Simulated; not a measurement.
# Band gap in an electric field: 1T-MgCl₂ three layers, AA

Runs of 1T-MgCl₂ three layers, AA, by PBE; each point is a run of its own.

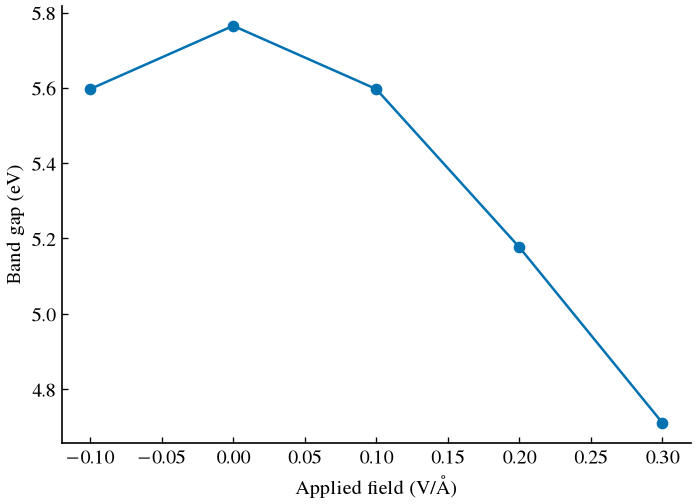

Without a field the gap is 5.76 eV; at 0.3 V/Å it is 4.71 eV.

```
Applied field (V/Å)  Band gap (eV)
               −0.1           5.60
                  0           5.76
                0.1           5.60
                0.2           5.18
                0.3           4.71
```

Unless a measurement is named, the values are calculated.

Wall times in the study that this comes from, which may hold more runs than are used here (PBE-D3(BJ), MgCl2, 9 atoms, k-mesh 18×18×1, cutoff 420 eV), all on 4 threads of Intel Xeon at 2.50GHz (Skylake/Cascade Lake), shared host:

| run | runs | wall time |
| --- | --- | --- |
| SCF, bands and DOS | 1 | 57 s |
| SCF and bands | 4 | 56 to 59 s each |
